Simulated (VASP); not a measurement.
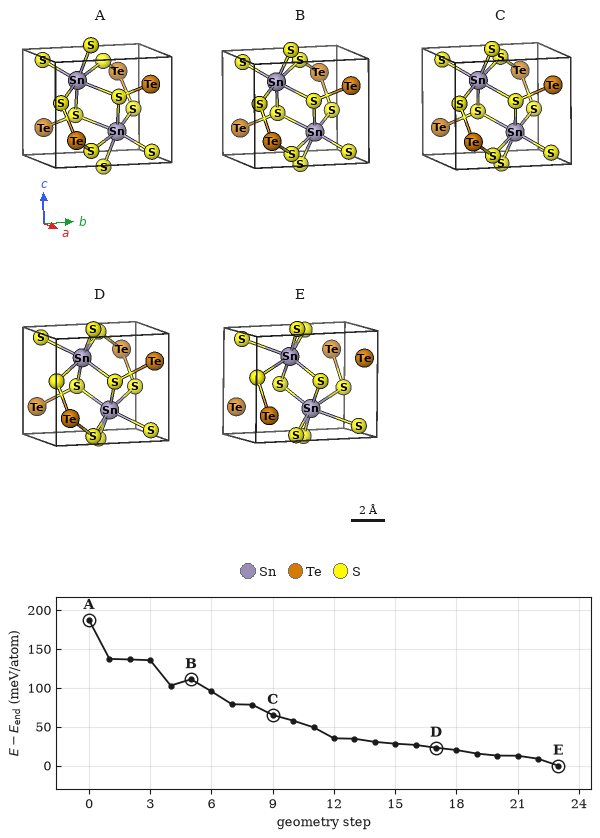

Frames of a relaxation of crystalline SnTeS₄ (a generated structure, set up in P2/c), marked on the history of the run. Style: ball-and-stick. Shown: the cell of the calculation, slightly off an axis.

The run lets cell and atoms move.

These are results of VASP 6.6.1, Kohn-Sham DFT of a periodic cell, PBE, VASP PAW PBE potentials, recommended, not measurements.

The input:
```
  ALGO = Fast
  EDIFF = 1E-4
  EDIFFG = -0.08
  ENCUT = 520
  GGA = PE
  IBRION = 2
  ISIF = 3
  ISMEAR = 0
  LASPH = T
  LCHARG = F
  LREAL = Auto
  LWAVE = F
  NELM = 60
  NSW = 24
  PREC = Normal
  SIGMA = 0.15
```

Command:
```bash
cat potpaw_PBE.64/Sn_d/POTCAR potpaw_PBE.64/Te/POTCAR potpaw_PBE.64/S/POTCAR > POTCAR
mpirun -np 1 vasp_std > vasp.out
```

Describe the path.

Answer. The relaxation stopped without meeting its thresholds, so the last structure isn't shown to be converged. After 23 geometry steps the energy has fallen by 187 meV per atom. Largest force component: 1.6 eV/Å at the start, 0.31 eV/Å at the end. Pressure: 1.95 GPa at the start and 0.08 GPa at the end. The largest moves relative to the cell, 0.63 Å, are those of Sn atoms. Largest moves by element: Sn 0.63 Å, Te 0.56 Å, S 0.55 Å. The volume changes by +5.5 %, with a 6.100 → 6.124 Å (+0.4 %), b 7.500 → 7.811 Å (+4.1 %), c 6.500 → 6.575 Å (+1.2 %), β 90.5° → 85.8°. Among the contacts that change: S–Te 2.360 → 3.162 Å, S–Sn 2.626 → 3.124 Å, S–Te 2.780 → 2.469 Å, S–Sn 2.775 → 2.476 Å. Bonds break: S–Te (2.36 → 3.16 Å). Among the angles between lasting bonds that change: S–Sn–S 77.0° → 108.2°, S–Te–S 77.0° → 107.6°, S–Te–S 156.6° → 169.6°. The space group stays P2/c (No. 13). From step 0 to 5: S atoms move most (0.28 Å), volume −5.9 %, energy −76.2 meV per atom. From step 5 to 9: S atoms move most (0.08 Å), volume +7.0 %, energy −45.9 meV per atom. From step 9 to 17: Sn atoms move most (0.26 Å), volume −1.1 %, energy −42.2 meV per atom. From step 17 to 23: Sn atoms move most (0.25 Å), volume +6.0 %, energy −23.0 meV per atom.

Run time: the PBE cell relaxation behind this (12 atoms in its input) lasted 13 min of wall time on one MPI rank of Intel Xeon Platinum 8375C (Ice Lake). The host was shared with other jobs.
